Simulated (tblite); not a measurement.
## C4H10B3Cl: geometry relaxation (part 1 of 4)

The run: geometry relaxation of C4H10B3Cl. Method and program: GFN2-xTB geometry optimisation, gas phase (tblite 0.8.0).

It belongs to a series of runs on one base structure; here: BH inserted into a C-C bond.

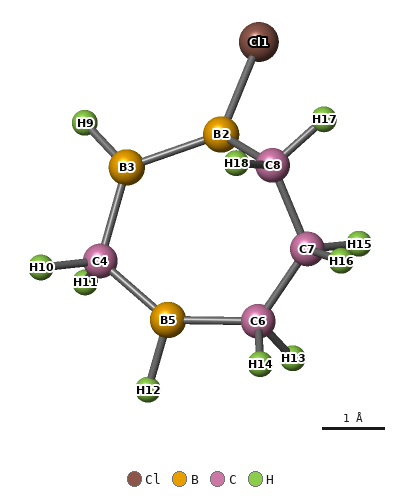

*The input geometry (ball-and-stick view, seen at a tilt; atoms are numbered from 1 in the order of the input).*

Bond lengths as drawn: B–B 1.65 Å, B–C 1.53 to 1.60 Å, B–Cl 1.84 Å, B–H 1.19 to 1.21 Å, C–C 1.45 to 1.48 Å and C–H 1.11 to 1.14 Å.

**Summary**

| quantity | value |
| --- | --- |
| outcome | converged |
| total energy | −596.1092 eV |
| hardware | 1 CPU thread, shared host |
| wall time | 2.4 s |
| peak memory | 0.18 GiB |

**Input file**
```
{"job": {"kind": "relax", "xc": "GFN2-xTB", "basis": "xTB"}, "charge": 0, "multiplicity": 1}
Cl     0.640100     3.329300    -0.776800
B      0.161000     1.689400    -0.088300
B     -1.438400     1.341300     0.110700
C     -2.033500    -0.119200     0.019300
B     -0.958600    -1.255500    -0.092500
C      0.548300    -1.479400    -0.250100
C      1.569500    -0.473800    -0.027500
C      1.308700     0.825500     0.622400
H     -2.187500     2.247600    -0.048500
H     -2.723300    -0.322500     0.901800
H     -2.679100    -0.171900    -0.882800
H     -1.533500    -2.251400    -0.475400
H      0.703400    -1.891200    -1.279500
H      0.790600    -2.384400     0.381500
H      2.089300    -0.243900    -0.999100
H      2.395300    -0.946700     0.598400
H      2.233600     1.464400     0.580000
H      1.105200     0.648800     1.694900
```

The first line tells a small driver script what to run in tblite; the rest is the geometry in Å.

Run as:
```bash
OMP_NUM_THREADS=1 python <driver script> task.json out
```

**The program's output**
```
step      E/eV     max force
  0    -594.60895    4.455
  1    -595.09023    1.391
  2    -595.22566    1.001
  3    -595.33569    0.848
  4    -595.38549    0.498
  5    -595.41406    0.400
  6    -595.42986    0.317
  7    -595.44531    0.317
  8    -595.46228    0.393
  9    -595.47933    0.349
 10    -595.49516    0.278
 11    -595.50784    0.290
 12    -595.51890    0.269
 13    -595.53149    0.317
 14    -595.54506    0.302
 15    -595.55724    0.266
 16    -595.56656    0.226
 17    -595.57357    0.212
 18    -595.58151    0.238
 19    -595.59227    0.271
 20    -595.60511    0.299
 21    -595.61913    0.321
 22    -595.63357    0.341
 23    -595.64788    0.395
 24    -595.66382    0.416
 25    -595.67885    0.323
 26    -595.69055    0.272
 27    -595.70167    0.258
 28    -595.71457    0.306
 29    -595.72663    0.339
 30    -595.73366    0.194
 31    -595.73633    0.131
 32    -595.73876    0.136
 33    -595.74069    0.111
 34    -595.74424    0.085
 35    -595.74513    0.083
 36    -595.74630    0.093
 37    -595.74733    0.100
 38    -595.74895    0.098
 39    -595.75054    0.092
 40    -595.75221    0.097
 41    -595.75413    0.113
 42    -595.75683    0.135
 43    -595.76041    0.161
 44    -595.76413    0.155
 45    -595.76711    0.129
 46    -595.76958    0.118
 47    -595.77244    0.172
 48    -595.77621    0.205
 49    -595.78041    0.192
 50    -595.78443    0.179
 51    -595.78871    0.176
 52    -595.79328    0.264
 53    -595.79753    0.300
 54    -595.80325    0.260
 55    -595.81125    0.210
 56    -595.81679    0.223
 57    -595.82588    0.240
 58    -595.83536    0.257
 59    -595.84140    0.187
 60    -595.84088    0.397
 61    -595.84801    0.223
 62    -595.85131    0.100
 63    -595.85453    0.119
 64    -595.85958    0.229
 65    -595.86370    0.116
 66    -595.86759    0.138
 67    -595.87347    0.191
 68    -595.87837    0.243
 69    -595.88442    0.189
 70    -595.89076    0.276
 71    -595.89756    0.149
 72    -595.90052    0.196
 73    -595.90405    0.212
 74    -595.90859    0.169
 75    -595.91228    0.171
 76    -595.91610    0.194
 77    -595.91981    0.154
 78    -595.92316    0.113
 79    -595.92681    0.121
 80    -595.92990    0.193
 81    -595.93253    0.090
 82    -595.93377    0.069
 83    -595.93454    0.077
 84    -595.93506    0.080
 85    -595.93567    0.060
 86    -595.93668    0.067
 87    -595.93743    0.064
 88    -595.93841    0.058
 89    -595.93918    0.055
 90    -595.93987    0.054
 91    -595.94049    0.059
 92    -595.94124    0.064
 93    -595.94213    0.078
 94    -595.94308    0.074
 95    -595.94394    0.070
 96    -595.94461    0.044
 97    -595.94513    0.051
 98    -595.94558    0.058
 99    -595.94608    0.060
100    -595.94667    0.071
101    -595.94738    0.078
102    -595.94816    0.076
103    -595.94908    0.082
104    -595.95013    0.075
105    -595.95137    0.089
106    -595.95253    0.091
107    -595.95355    0.100
108    -595.95445    0.097
109    -595.95566    0.080
110    -595.95735    0.096
111    -595.95908    0.092
112    -595.96006    0.104
113    -595.96172    0.080
114    -595.96297    0.086
115    -595.96469    0.094
116    -595.96739    0.144
117    -595.97105    0.204
118    -595.97481    0.189
119    -595.97782    0.198
120    -595.98119    0.185
121    -595.98370    0.141
122    -595.98759    0.152
123    -595.98974    0.098
124    -595.99210    0.095
125    -595.99588    0.134
126    -595.99827    0.126
127    -596.00314    0.190
128    -595.99923    0.400
129    -596.01093    0.266
130    -596.01563    0.207
131    -596.02348    0.194
132    -596.03277    0.434
133    -596.04200    0.273
134    -596.04984    0.372
135    -596.06184    0.365
136    -596.06990    0.177
137    -596.07555    0.188
138    -596.07990    0.140
139    -596.08363    0.276
140    -596.08606    0.155
141    -596.08753    0.084
142    -596.08900    0.072
143    -596.09034    0.072
144    -596.09127    0.076
145    -596.09221    0.065
146    -596.09292    0.058
147    -596.09357    0.080
148    -596.09426    0.065
149    -596.09492    0.076
150    -596.09551    0.066
151    -596.09608    0.071
152    -596.09676    0.071
153    -596.09757    0.058
154    -596.09845    0.077
155    -596.09928    0.072
156    -596.10005    0.061
157    -596.10078    0.057
158    -596.10147    0.069
159    -596.10207    0.066
160    -596.10249    0.053
161    -596.10278    0.056
162    -596.10309    0.038
163    -596.10361    0.063
164    -596.10406    0.078
165    -596.10469    0.066
166    -596.10512    0.042
167    -596.10540    0.045
168    -596.10560    0.046
169    -596.10590    0.043
170    -596.10621    0.034
171    -596.10653    0.037
172    -596.10684    0.040
173    -596.10714    0.034
174    -596.10738    0.036
175    -596.10757    0.031
176    -596.10775    0.031
177    -596.10796    0.042
178    -596.10820    0.039
179    -596.10836    0.029
180    -596.10851    0.028
181    -596.10866    0.028
182    -596.10880    0.026
183    -596.10891    0.023
184    -596.10899    0.018
185    -596.10904    0.014
186    -596.10908    0.012
187    -596.10911    0.011
188    -596.10913    0.013
189    -596.10916    0.012
190    -596.10918    0.006
```

**Trajectory as extended XYZ (Å, eV, eV/Å), 45 of the 191 frames kept, from step=0 to step=190**
```
18
Properties=species:S:1:pos:R:3:forces:R:3 step=0 energy=-594.60895
Cl    0.6401    3.3293   -0.7768   -0.2290  -1.5030   0.4030
B     0.1610    1.6894   -0.0883    0.4980   1.0760   0.4730
B    -1.4384    1.3413    0.1107   -0.7250   0.5400  -1.1180
C    -2.0335   -0.1192    0.0193    0.1510   0.6970   1.0310
B    -0.9586   -1.2555   -0.0925   -2.0040  -1.6590  -1.2570
C     0.5483   -1.4794   -0.2501   -0.6220  -2.1770  -0.1780
C     1.5695   -0.4738   -0.0275    4.4310   0.0510  -0.4570
C     1.3087    0.8255    0.6224   -0.1070   2.6310   0.6620
H    -2.1875    2.2476   -0.0485   -0.1700  -0.1570   0.5190
H    -2.7233   -0.3225    0.9018    0.5940   0.1860  -1.0860
H    -2.6791   -0.1719   -0.8828    0.1610  -0.0610   0.6220
H    -1.5335   -2.2514   -0.4754    0.2500  -0.0270   0.4550
H     0.7034   -1.8912   -1.2795   -0.3610   0.1500   0.5780
H     0.7906   -2.3844    0.3815   -0.3690   0.6180  -0.4220
H     2.0893   -0.2439   -0.9991   -0.4010  -0.1270   0.5410
H     2.3953   -0.9467    0.5984   -0.5120   0.3580  -0.6310
H     2.2336    1.4644    0.5800   -0.4160  -0.8070   0.2400
H     1.1052    0.6488    1.6949   -0.1700   0.2100  -0.3740
18
Properties=species:S:1:pos:R:3:forces:R:3 step=4 energy=-595.38549
Cl    0.6329    3.2286   -0.7570    0.2630   0.3170  -0.2800
B     0.1669    1.7585   -0.0453   -0.1540  -0.3760   0.2410
B    -1.4556    1.3749    0.0280    0.0280   0.0670   0.0090
C    -1.9979   -0.0942    0.0400    0.2000  -0.1370  -0.3010
B    -1.0296   -1.3187   -0.1672    0.3530  -0.0260  -0.0510
C     0.5428   -1.5050   -0.2479   -0.1260   0.1310  -0.0240
C     1.6627   -0.4600   -0.0333   -0.3520  -0.0290  -0.0560
C     1.3157    0.8947    0.6304    0.1550  -0.2870  -0.0290
H    -2.2283    2.2554   -0.0058   -0.2890   0.0210   0.1830
H    -2.7000   -0.3072    0.8513    0.0990   0.1390   0.0880
H    -2.6678   -0.1682   -0.8258   -0.1600   0.0810  -0.0730
H    -1.5600   -2.3172   -0.4566   -0.2250  -0.3520   0.0900
H     0.6789   -1.8970   -1.2636   -0.0060  -0.0470   0.0000
H     0.7704   -2.3767    0.3768   -0.0790   0.0650   0.0500
H     2.1002   -0.2411   -1.0091    0.0900   0.0260   0.0410
H     2.4242   -0.9407    0.5875    0.1140   0.1640  -0.1410
H     2.2511    1.4486    0.6115    0.2210   0.1340   0.2220
H     1.0847    0.6717    1.6743   -0.1330   0.1100   0.0330
18
Properties=species:S:1:pos:R:3:forces:R:3 step=9 energy=-595.47933
Cl    0.6837    3.2261   -0.8010   -0.0120  -0.2630   0.0210
B     0.1746    1.7563   -0.0194   -0.0200   0.3060  -0.1670
B    -1.4650    1.3889    0.0295    0.1880  -0.0210  -0.0190
C    -1.9755   -0.1030   -0.0248   -0.0660   0.1310  -0.1000
B    -1.0327   -1.3574   -0.2005   -0.0970   0.1910  -0.0360
C     0.5346   -1.5051   -0.2583   -0.0010   0.0480   0.0150
C     1.6497   -0.4555   -0.0459   -0.0390   0.1490   0.0380
C     1.3341    0.8912    0.6445   -0.1980   0.0990   0.0330
H    -2.2943    2.2363    0.0558    0.1020  -0.1790   0.1270
H    -2.6323   -0.2660    0.8416    0.1220  -0.0250  -0.0160
H    -2.7077   -0.1548   -0.8401   -0.0620  -0.0500  -0.0430
H    -1.5915   -2.3802   -0.4126    0.0780   0.0530   0.1100
H     0.6788   -1.9155   -1.2637    0.0920  -0.0830  -0.0380
H     0.7486   -2.3569    0.3915    0.0690  -0.0610   0.0820
H     2.1087   -0.2308   -1.0075   -0.1200   0.1220  -0.1890
H     2.4453   -0.9089    0.5444    0.0420  -0.1760   0.0920
H     2.2778    1.4507    0.6733   -0.0940  -0.1090   0.0380
H     1.0543    0.6908    1.6817    0.0160  -0.1330   0.0510
18
Properties=species:S:1:pos:R:3:forces:R:3 step=13 energy=-595.53149
Cl    0.7268    3.1934   -0.8449    0.0590   0.0730  -0.1600
B     0.1782    1.7905   -0.0308    0.0080  -0.2840   0.1400
B    -1.4419    1.3915    0.0290   -0.1000   0.0110  -0.2070
C    -1.9747   -0.0875   -0.0934    0.1180  -0.0720   0.0300
B    -1.0417   -1.3482   -0.2287    0.1560  -0.0690  -0.0590
C     0.5325   -1.5042   -0.2638    0.0430   0.0000   0.0210
C     1.6381   -0.4344   -0.0546   -0.0180  -0.0790  -0.0610
C     1.3098    0.8999    0.6664    0.0560  -0.1430   0.0350
H    -2.3096    2.1828    0.1310    0.1020   0.1180   0.1310
H    -2.5533   -0.2409    0.8307   -0.0250  -0.0240  -0.0890
H    -2.7539   -0.1534   -0.8657    0.0430   0.0380   0.1250
H    -1.5894   -2.3935   -0.3525    0.0380   0.1400   0.0230
H     0.7026   -1.9427   -1.2606    0.0250   0.0220   0.1490
H     0.7469   -2.3424    0.4140   -0.0070   0.1140  -0.0300
H     2.0741   -0.1935   -1.0316   -0.1640   0.1010   0.0870
H     2.4468   -0.9112    0.5198   -0.1500   0.1110  -0.1030
H     2.2671    1.4302    0.7249   -0.0810   0.0410   0.0020
H     1.0326    0.6698    1.6991   -0.1030  -0.0970  -0.0340
18
Properties=species:S:1:pos:R:3:forces:R:3 step=17 energy=-595.57357
Cl    0.7721    3.1534   -0.9095    0.0050  -0.1770   0.0350
B     0.1832    1.7804   -0.0297   -0.0030   0.0030  -0.2010
B    -1.4325    1.3963   -0.0143    0.0190   0.0180   0.1440
C    -1.9522   -0.0822   -0.1488   -0.0360   0.0330   0.0490
B    -1.0232   -1.3408   -0.2638   -0.0770   0.0070   0.0730
C     0.5378   -1.4991   -0.2631   -0.0100  -0.0300  -0.0140
C     1.6168   -0.4192   -0.0706   -0.0250   0.0750   0.0120
C     1.2872    0.8831    0.6940   -0.0620   0.0580   0.0390
H    -2.2927    2.1616    0.2296    0.0680   0.1650  -0.0100
H    -2.4878   -0.2292    0.8014   -0.0180  -0.0540   0.0230
H    -2.7821   -0.1481   -0.8608    0.0630  -0.0270  -0.0410
H    -1.5786   -2.3783   -0.2969   -0.0430  -0.0720  -0.1000
H     0.7346   -1.9684   -1.2331    0.0440  -0.0560  -0.0770
H     0.7479   -2.3118    0.4377   -0.0110  -0.0030   0.1270
H     2.0053   -0.1318   -1.0480    0.0120   0.0410  -0.0490
H     2.4283   -0.8982    0.4809    0.1730   0.0670  -0.1020
H     2.2378    1.4179    0.7729   -0.0110   0.0210   0.0740
H     0.9893    0.6204    1.7105   -0.0880  -0.0700   0.0170
18
Properties=species:S:1:pos:R:3:forces:R:3 step=22 energy=-595.63357
Cl    0.8383    3.0357   -0.9929    0.1570   0.0720  -0.2250
B     0.1807    1.7357   -0.0930    0.0800   0.0940   0.3180
B    -1.4232    1.4140   -0.0064   -0.0330  -0.0600   0.0150
C    -1.9400   -0.0673   -0.1631   -0.0820  -0.0970   0.1360
B    -1.0171   -1.3362   -0.2736    0.0410  -0.0520  -0.0860
C     0.5513   -1.5057   -0.2613    0.0470   0.0770   0.0500
C     1.5961   -0.3828   -0.0968    0.1520  -0.0580  -0.1110
C     1.2337    0.8670    0.7377    0.0480  -0.1170  -0.0850
H    -2.2099    2.2307    0.3313   -0.0010  -0.1490  -0.0570
H    -2.4520   -0.2550    0.7888   -0.1680   0.0170   0.1240
H    -2.7710   -0.1516   -0.8687    0.0060   0.0630  -0.0510
H    -1.5845   -2.3755   -0.2993    0.0320   0.0890  -0.0960
H     0.7929   -2.0197   -1.2061   -0.0300  -0.0090   0.2280
H     0.7432   -2.2603    0.5152    0.0090   0.0760  -0.0960
H     1.9114   -0.0327   -1.0830   -0.0580  -0.0300  -0.0510
H     2.4799   -0.8334    0.3701   -0.0160   0.0420  -0.0790
H     2.1754    1.4148    0.8712   -0.1610  -0.0800   0.1640
H     0.8862    0.5286    1.7183   -0.0240   0.1220  -0.0980
18
Properties=species:S:1:pos:R:3:forces:R:3 step=26 energy=-595.69055
Cl    0.9259    2.9304   -1.1057   -0.0250  -0.1250   0.0440
B     0.1909    1.7339   -0.0917    0.0810   0.0620  -0.1790
B    -1.4111    1.4152    0.0124    0.0670  -0.0320   0.0460
C    -1.9487   -0.0702   -0.1356    0.0850   0.0110   0.0450
B    -1.0055   -1.3305   -0.2948   -0.0120   0.0480   0.1100
C     0.5695   -1.4904   -0.2486   -0.0410  -0.0140  -0.0310
C     1.6033   -0.3554   -0.1399   -0.1310   0.0750   0.0490
C     1.1952    0.8355    0.7553    0.0580   0.1370   0.0680
H    -2.1426    2.2555    0.3965   -0.2120  -0.1700  -0.0110
H    -2.4753   -0.2774    0.8091   -0.1120   0.0460  -0.1110
H    -2.7514   -0.1401   -0.8814    0.0510   0.0830   0.1350
H    -1.5842   -2.3641   -0.3388    0.1370   0.0720  -0.1200
H     0.8367   -2.0716   -1.1373    0.0120  -0.0580  -0.0470
H     0.7434   -2.2010    0.5689    0.0190   0.0880   0.0840
H     1.8239    0.0413   -1.1353   -0.0150  -0.1020   0.0120
H     2.5365   -0.7725    0.2569   -0.0920   0.0040  -0.0820
H     2.0966    1.3948    0.9987    0.1950  -0.0020   0.0510
H     0.7882    0.4731    1.6997   -0.0640  -0.1220  -0.0630
18
Properties=species:S:1:pos:R:3:forces:R:3 step=30 energy=-595.73366
Cl    0.9870    2.8445   -1.1826   -0.0070   0.0440  -0.0260
B     0.2161    1.7459   -0.1079   -0.1260  -0.1460   0.0190
B    -1.3902    1.4110    0.0373    0.0270   0.1170   0.0470
C    -1.9364   -0.0693   -0.1021    0.0470   0.0940   0.0170
B    -0.9962   -1.3200   -0.2895    0.0350  -0.0050   0.0010
C     0.5753   -1.4794   -0.2431    0.0360   0.0040   0.0620
C     1.5878   -0.3252   -0.1638    0.0280  -0.0010  -0.0510
C     1.1892    0.8414    0.7759   -0.0320  -0.0560  -0.0460
H    -2.1589    2.2155    0.4320   -0.0270  -0.0770  -0.0020
H    -2.5231   -0.2766    0.8037    0.0280   0.0020   0.0220
H    -2.7257   -0.1070   -0.8622    0.0790   0.0470  -0.0540
H    -1.5554   -2.3486   -0.3982   -0.0290  -0.1080  -0.0690
H     0.8630   -2.1147   -1.0918   -0.0010   0.0890   0.0300
H     0.7456   -2.1368    0.6192   -0.0240   0.0450   0.0870
H     1.7632    0.0625   -1.1697   -0.0670   0.0600  -0.0260
H     2.5489   -0.7315    0.1653   -0.0350  -0.0190   0.0850
H     2.0879    1.3723    1.1007    0.0040  -0.1100  -0.0620
H     0.7130    0.4221    1.6650    0.0630   0.0190  -0.0350
```

Hardware: one thread of Arm Neoverse N1. The machine was shared with other jobs.
